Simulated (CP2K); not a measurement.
**C2H7BNOP (SMILES C=COB(N)P) at GFN1-xTB**

What is the vertical singlet–triplet gap of C2H7BNOP at GFN1-xTB? 

The results are computed with CP2K 2026.2.

4 further runs of the same task are left out: 2 that didn't finish, 2 set aside as unsound or not needed.

## 1. The system as given

The species is C2H7BNOP (13 atoms), meant as a singlet with charge 0. As SMILES, `C=COB(N)P`. Geometry: a rough force-field guess. This is one conformer, not always the lowest.

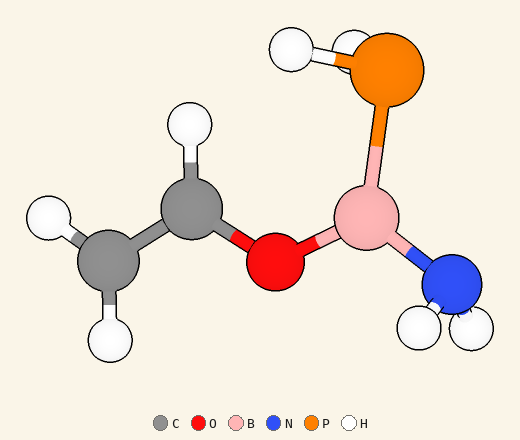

Viewed from a chosen angle; carbon grey, oxygen red, boron pink, nitrogen blue, phosphorus orange, hydrogen white.

## 2. A single-point energy at GFN1-xTB

File qs.inp:

```
&GLOBAL
 PROJECT_NAME qs
 RUN_TYPE ENERGY
 PRINT_LEVEL MEDIUM
&END GLOBAL

&FORCE_EVAL
 METHOD QS
 &DFT
  &QS
   METHOD XTB
   EPS_DEFAULT 1.0E-10
   &XTB
    GFN_TYPE 1
    CHECK_ATOMIC_CHARGES F
   &END XTB
  &END QS
  &POISSON
   PERIODIC NONE
   POISSON_SOLVER ANALYTIC
  &END POISSON
  &SCF
   SCF_GUESS ATOMIC
   EPS_SCF 1.0E-06
   MAX_SCF 40
   &OT
    MINIMIZER CG
    PRECONDITIONER FULL_SINGLE_INVERSE
   &END OT
   &OUTER_SCF
    EPS_SCF 1.0E-06
    MAX_SCF 10
   &END OUTER_SCF
  &END SCF
  &PRINT
   &MOMENTS
    PERIODIC F
    REFERENCE COM
    MAX_MOMENT 1
   &END MOMENTS
   &MO_CUBES
    NLUMO 3
    NHOMO -1
    WRITE_CUBE F
   &END MO_CUBES
   &HIRSHFELD OFF
   &END HIRSHFELD
  &END PRINT
 &END DFT
 &SUBSYS
  &CELL
   ABC 15.6 17.2 16.6
   PERIODIC NONE
  &END CELL
  &COORD
   UNIT bohr
   C      0.2256333    -4.5721924     1.7805000
   C     -0.2762780    -2.0426050     1.4137041
   O      0.5289343    -0.8639828    -0.8118263
   B      0.3881497     1.8929387    -1.3853582
   N      1.2874704     2.8867456    -3.8865997
   P     -1.4705849     4.2135223     0.8838249
   H      1.1755986    -5.5803612     0.3518670
   H     -0.4533453    -5.3785385     3.4468605
   H     -1.2572348    -0.9577132     2.9407918
   H      3.2214161     2.5063438    -3.8346323
   H      0.4380385     1.8504198    -5.2657218
   H     -3.5940701     2.5518862     1.3112810
   H     -0.1751776     3.4277742     3.0832771
  &END COORD
  &TOPOLOGY
   &CENTER_COORDINATES
   &END CENTER_COORDINATES
  &END TOPOLOGY
 &END SUBSYS
&END FORCE_EVAL
```

On the command line:

```bash
$ OMP_NUM_THREADS=1 cp2k.psmp qs.inp > qs.out
```

Log, shortened:

```text
CP2K| version string:                                       CP2K version 2026.2
[...]
 GLOBAL| Method name                                                        CP2K
[...]
 GLOBAL| Run type                                                         ENERGY
[...]
                             - Atoms:                                         13
[...]
                             - Spherical basis functions:                     43
[...]
 Number of electrons:                                                         34
[...]
     1 OT CG       0.80E-01    0.0     0.09340679       -19.7731381344 -1.98E+01
[...]
    15 OT CG       0.10E+00    0.0     0.00000070       -19.9432938242 -1.24E-10
  *** SCF run converged in    15 steps ***
[...]
 TB_DIPOLE| Moment [Debye]          0.01936158      -0.15892187       0.55016163
 TB_DIPOLE| Derivative [a.u.]       0.00000000       0.00000000       0.00000000
[...]
 ENERGY| Total FORCE_EVAL ( QS ) energy [hartree]            -19.943293824178177
[...]
```

Wall time 0.7 s (1 thread of Arm Neoverse N1, shared host); peak memory 0.15 GiB.

## 3. The triplet, same level

File run.inp:

```
&GLOBAL
  PROJECT_NAME run
  RUN_TYPE ENERGY
  PRINT_LEVEL MEDIUM
&END GLOBAL

&FORCE_EVAL
  METHOD QUICKSTEP
  &DFT
    CHARGE 0
    MULTIPLICITY 3
    UNRESTRICTED_KOHN_SHAM T
    &QS
      METHOD XTB
      EPS_DEFAULT 1.0E-10
      &XTB
        GFN_TYPE 1
        CHECK_ATOMIC_CHARGES F
      &END XTB
    &END QS
    # isolated system
    &POISSON
      PERIODIC NONE
      POISSON_SOLVER ANALYTIC
    &END POISSON
    # self-consistent field
    &SCF
      SCF_GUESS ATOMIC
      EPS_SCF 1.0E-06
      MAX_SCF 50
      &OT ON
        MINIMIZER DIIS
        PRECONDITIONER FULL_ALL
      &END OT
      &OUTER_SCF
        EPS_SCF 1.0E-06
        MAX_SCF 10
      &END OUTER_SCF
    &END SCF
    # extra output
    &PRINT
      &MOMENTS
        PERIODIC F
        REFERENCE COM
        MAX_MOMENT 1
      &END MOMENTS
      &MO_CUBES
        NLUMO 5
        NHOMO -1
        WRITE_CUBE F
      &END MO_CUBES
      &HIRSHFELD OFF
      &END HIRSHFELD
    &END PRINT
  &END DFT
  # atoms, cell and kinds
  &SUBSYS
    # vacuum box
    &CELL
      ABC [angstrom] 15.6 17.2 16.6
      PERIODIC NONE
    &END CELL
    &COORD
      UNIT bohr
      C      0.2256333    -4.5721924     1.7805000
      C     -0.2762780    -2.0426050     1.4137041
      O      0.5289343    -0.8639828    -0.8118263
      B      0.3881497     1.8929387    -1.3853582
      N      1.2874704     2.8867456    -3.8865997
      P     -1.4705849     4.2135223     0.8838249
      H      1.1755986    -5.5803612     0.3518670
      H     -0.4533453    -5.3785385     3.4468605
      H     -1.2572348    -0.9577132     2.9407918
      H      3.2214161     2.5063438    -3.8346323
      H      0.4380385     1.8504198    -5.2657218
      H     -3.5940701     2.5518862     1.3112810
      H     -0.1751776     3.4277742     3.0832771
    &END COORD
    &TOPOLOGY
      &CENTER_COORDINATES
      &END CENTER_COORDINATES
    &END TOPOLOGY
  &END SUBSYS
&END FORCE_EVAL
```

On the command line:

```bash
$ OMP_NUM_THREADS=1 cp2k.psmp -i run.inp -o run.out
```

Log, shortened:

```text
CP2K| version string:                                       CP2K version 2026.2
[...]
 GLOBAL| Method name                                                        CP2K
[...]
 GLOBAL| Run type                                                         ENERGY
[...]
                             - Atoms:                                         13
[...]
                             - Spherical basis functions:                     43
[...]
 Number of electrons:                                                         18
[...]
     1 OT DIIS     0.15E+00    0.0     0.05030652       -19.5853618699 -1.96E+01
[...]
    37 OT DIIS     0.15E+00    0.0     0.00000093       -19.8023765537 -2.76E-10
  *** SCF run converged in    37 steps ***
[...]
 TB_DIPOLE| Moment [Debye]         -0.23190973       1.18718922       0.32114659
 TB_DIPOLE| Derivative [a.u.]       0.00000000       0.00000000       0.00000000
[...]
 ENERGY| Total FORCE_EVAL ( QS ) energy [hartree]            -19.802376553725907
[...]
```

Wall time 1.4 s (1 thread of Arm Neoverse N1, shared host); peak memory 0.15 GiB.

## 4. Results

Level: GFN1-xTB.

| quantity | value |
| --- | --- |
| singlet: total energy | -19.94329 Eh |
| singlet: dipole moment (from atomic charges alone) | 0.57 D |
| singlet: HOMO energy | -10.89 eV |
| singlet: dispersion energy | -12.36 kJ/mol |
| triplet: total energy | -19.80238 Eh |
| triplet: dipole moment (from atomic charges alone) | 1.25 D |
| triplet: HOMO energy (highest over α and β) | -7.11 eV |
| triplet: dispersion energy | -12.36 kJ/mol |
| vertical energy of the triplet above the singlet | 3.835 eV |

**Reading.** The method runs without spin polarisation, so open shells lack the exchange term that lowers high spin: such gaps come out too high and can have the wrong sign. At this shape the triplet lies 3.83 eV (88 kcal/mol) above the singlet. The dipole (singlet) comes from point charges on the atoms alone, without atomic dipoles, so it is partial. The dipole (triplet) comes from point charges on the atoms alone, without atomic dipoles, so it is partial.
